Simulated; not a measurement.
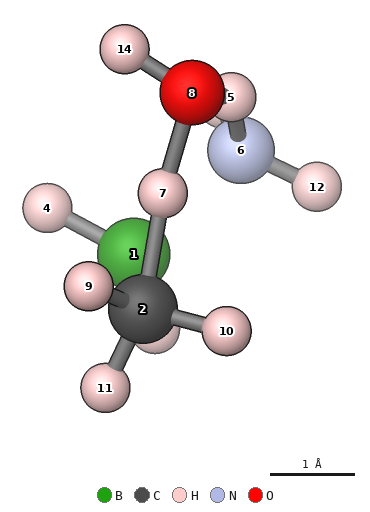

Starting structure of CH10BNO. The picture is a ball-and-stick view, seen from a free direction.

The reaction that was planned forms B1–N6, H5–O8, C2–H7 and breaks B1–C2, H5–N6, H7–O8 (atoms numbered from 1 in input order).

All numbers below come from an electronic-structure code, RKS PBE0-D4/def2-SVP.

Input file:
```yaml
crystal:
  periodic: [false, false, false]
  atoms:
    - {symbol: B, position_ang: [-0.823100, 0.165800, -0.678400]}
    - {symbol: C, position_ang: [-0.297100, -1.451400, 0.059900]}
    - {symbol: H, position_ang: [-1.083600, -0.030100, -1.809200]}
    - {symbol: H, position_ang: [-1.659300, 0.666300, -0.015900]}
    - {symbol: H, position_ang: [1.025800, 1.041400, 0.525700]}
    - {symbol: N, position_ang: [0.555600, 1.327300, -0.693200]}
    - {symbol: H, position_ang: [0.309200, -0.452500, 0.830300]}
    - {symbol: O, position_ang: [1.033100, 0.297900, 1.566200]}
    - {symbol: H, position_ang: [-0.515100, -1.810700, 1.072300]}
    - {symbol: H, position_ang: [0.650300, -1.852200, -0.294000]}
    - {symbol: H, position_ang: [-1.060800, -1.966800, -0.522400]}
    - {symbol: H, position_ang: [1.213300, 1.093600, -1.420800]}
    - {symbol: H, position_ang: [0.223300, 2.270300, -0.811200]}
    - {symbol: H, position_ang: [0.428400, 0.701000, 2.190700]}
basis:
  gaussian: {orbitals: def2-SVP}
hamiltonian: {xc: pbe0, dispersion: d4}
relax: {f_tol: 0.08, max_steps: 120, escape_saddle: false, constraints: [{distance: [0, 5]}, {distance: [4, 7]}, {distance: [1, 6]}, {distance: [0, 1]}, {distance: [4, 5]}, {distance: [6, 7]}]}
```

**What does the optimiser find from here?**

The optimiser took 6 steps. The largest move after the best rigid fit is that of H9, 0.36 Å. Largest moves by element: H 0.36 Å, O 0.14 Å, N 0.07 Å, C 0.06 Å, B 0.04 Å. Near-neighbour distances that change, for instance: B1–H4 1.178 → 1.217 Å, B1–H3 1.177 → 1.214 Å, C2–H10 1.088 → 1.099 Å, N6–H12 1.008 → 1.019 Å. Bond angles that change, for instance: H7–C2–H11 159.2° → 140.8°, H7–C2–H10 93.7° → 110.0°, H7–C2–H9 79.1° → 70.1°. The run took about 40 core-seconds on a shared host.

The structure at the end:

```xyz
14

B    -0.7841    0.1826   -0.6669
C    -0.2641   -1.4604    0.0168
H    -1.1006   -0.0770   -1.8097
H    -1.6225    0.7010    0.0464
H     1.0028    1.0159    0.5611
N     0.6234    1.3089   -0.6874
H     0.1879   -0.4340    0.8540
O     0.9028    0.2993    1.6156
H    -0.1593   -1.8368    1.0503
H     0.5746   -1.8694   -0.5629
H    -1.1954   -1.9358   -0.3217
H     1.2855    1.0818   -1.4276
H     0.2866    2.2579   -0.8351
H     0.2624    0.7660    2.1671
```

After the run, drawn alike:

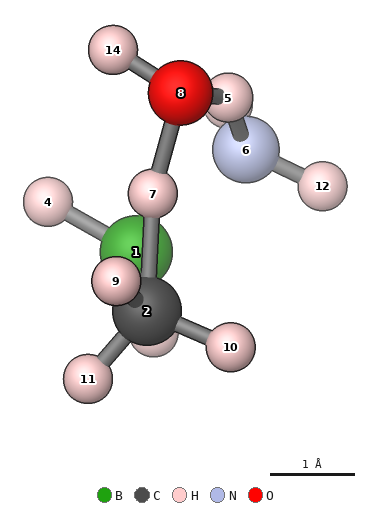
